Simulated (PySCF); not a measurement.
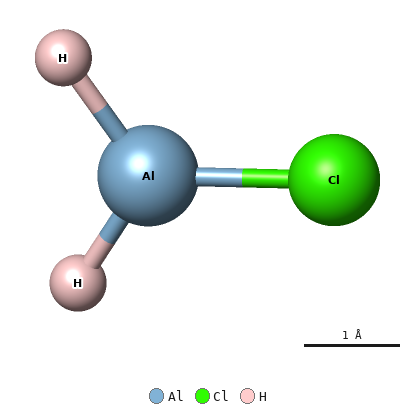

*The input geometry (ball-and-stick view, seen at a tilt). Sticks mark near contacts.*

Bond lengths as drawn: Al–Cl 1.99 Å and Al–H 1.51 to 1.58 Å.

Run report: AlH2Cl, geometry relaxation

- system: AlH2Cl, SMILES [AlH2][Cl]
- method: PBE0-D3(BJ)/def2-SVP geometry optimisation, gas phase (PySCF 2.14.0)

It belongs to a series of runs on one base structure; here: H on Al replaced by Cl.

Input
```
{"job": {"xc": "PBE0", "basis": "def2-SVP", "d3": "d3bj", "grid": 1, "shake": 0.01, "kind": "geom"}, "charge": 0, "multiplicity": 1}
Al    -0.073410    -0.018380    -0.001220
Cl     1.910320    -0.124640    -0.012230
H     -0.843580     1.358250    -0.006950
H     -0.955330    -1.240610    -0.012610
```

The first line tells a small driver script what to run in PySCF; the rest is the geometry in Å.

Command:
```bash
OMP_NUM_THREADS=1 python <driver script> task.json out
```

Output
```
step   0  E = -703.38090629  max force = 0.048636
step   1  E = -703.38867850  max force = 0.005443
step   2  E = -703.38892764  max force = 0.001703
step   3  E = -703.38895127  max force = 0.000795
step   4  E = -703.38895341  max force = 0.000710
step   5  E = -703.38895906  max force = 0.000101
optimisation converged
```

Trajectory as extended XYZ (Å, eV, eV/Å), 6 frames, from step=0 to step=5
```
4
Properties=species:S:1:pos:R:3:forces:R:3 step=0 energy=-19139.96936
Al   -0.0734   -0.0184   -0.0012   -2.2081   1.0700  -0.0215
Cl    1.9103   -0.1246   -0.0122    2.5009  -0.1369  -0.0025
H    -0.8436    1.3582   -0.0069    0.1897   0.2472   0.0165
H    -0.9553   -1.2406   -0.0126   -0.4825  -1.1804   0.0075
4
Properties=species:S:1:pos:R:3:forces:R:3 step=1 energy=-19140.18085
Al   -0.6057    0.0005    0.0804   -0.0938  -0.2232   0.0036
Cl    1.5070   -0.1200    0.0627   -0.1793  -0.0305  -0.0012
H    -1.2428    1.4481    0.1060    0.0227  -0.0262  -0.0023
H    -1.4665   -1.3568    0.0704    0.2504   0.2799  -0.0002
4
Properties=species:S:1:pos:R:3:forces:R:3 step=2 energy=-19140.18763
Al   -0.6085    0.0042    0.0834   -0.0013  -0.0557  -0.0126
Cl    1.4979   -0.1363    0.0613   -0.0876   0.0036   0.0027
H    -1.2536    1.4456    0.1052    0.0276   0.0150   0.0050
H    -1.4439   -1.3418    0.0695    0.0613   0.0371   0.0049
4
Properties=species:S:1:pos:R:3:forces:R:3 step=3 energy=-19140.18828
Al   -0.6136    0.0012    0.0763    0.0257   0.0409   0.0309
Cl    1.4896   -0.1346    0.0627   -0.0177  -0.0093  -0.0086
H    -1.2456    1.4482    0.1081   -0.0014   0.0029  -0.0112
H    -1.4384   -1.3431    0.0724   -0.0066  -0.0345  -0.0112
4
Properties=species:S:1:pos:R:3:forces:R:3 step=4 energy=-19140.18833
Al   -0.6144    0.0022    0.0872    0.0108   0.0365  -0.0325
Cl    1.4871   -0.1364    0.0590    0.0063  -0.0064   0.0068
H    -1.2450    1.4503    0.1046   -0.0031  -0.0028   0.0132
H    -1.4358   -1.3443    0.0687   -0.0139  -0.0273   0.0125
4
Properties=species:S:1:pos:R:3:forces:R:3 step=5 energy=-19140.18849
Al   -0.6135    0.0040    0.0825   -0.0022   0.0038  -0.0052
Cl    1.4883   -0.1387    0.0600   -0.0010   0.0009   0.0001
H    -1.2473    1.4506    0.1064    0.0043   0.0002   0.0026
H    -1.4355   -1.3442    0.0706   -0.0011  -0.0049   0.0025
```

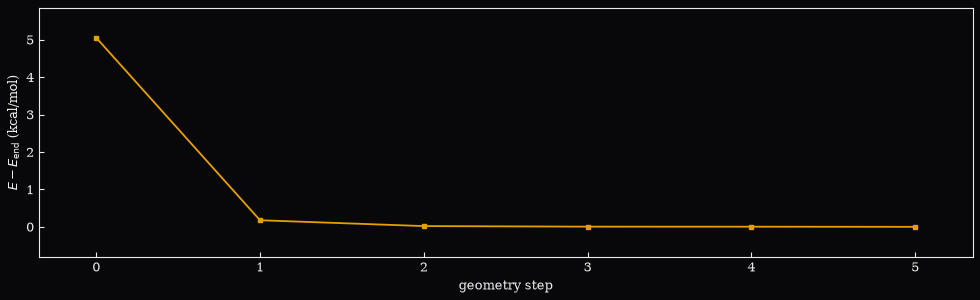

*Progress of the relaxation, step by step (steps are counted from 0).*

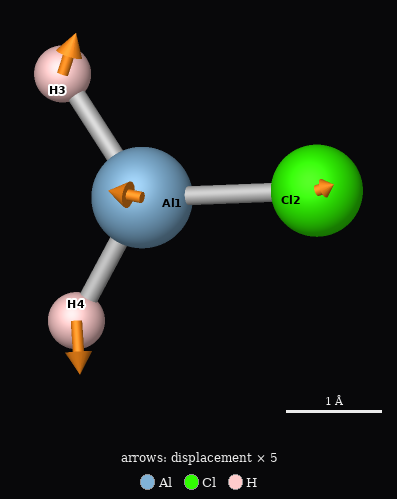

*The starting structure with the displacements as orange arrows, magnified 5 times (ball-and-stick view, seen at a tilt). The two geometries are laid on each other by the best rigid fit.*

The atom that moves furthest after the best rigid fit is H4 (0.11 Å). Largest moves by element: H 0.11 Å, Al 0.08 Å, Cl 0.04 Å. Among the contacts that change: Al1–Cl2 1.987 → 2.107 Å, Al1–H4 1.507 → 1.579 Å. Among the angles that change: H3–Al1–H4 115.0° → 125.0°, Cl2–Al1–H4 122.7° → 117.5°, Cl2–Al1–H3 122.3° → 117.6°. The energy falls by 5.05 kcal/mol in 5 geometry steps. Largest force component: 2.5 eV/Å at the start, 0.0052 eV/Å at the end. (Atoms are counted from 1 in the order of the input.)

Results in brief

| quantity | value |
| --- | --- |
| outcome | converged |
| total energy | −703.388959 hartree |
| dipole moment | 1.25 D |
| point group | C2v |
| hardware | 1 CPU thread, shared host |
| wall time | 2.1 s |
| peak memory | 0.26 GiB |

Hardware used: one thread of AMD EPYC 9R45. The machine was shared with other jobs.
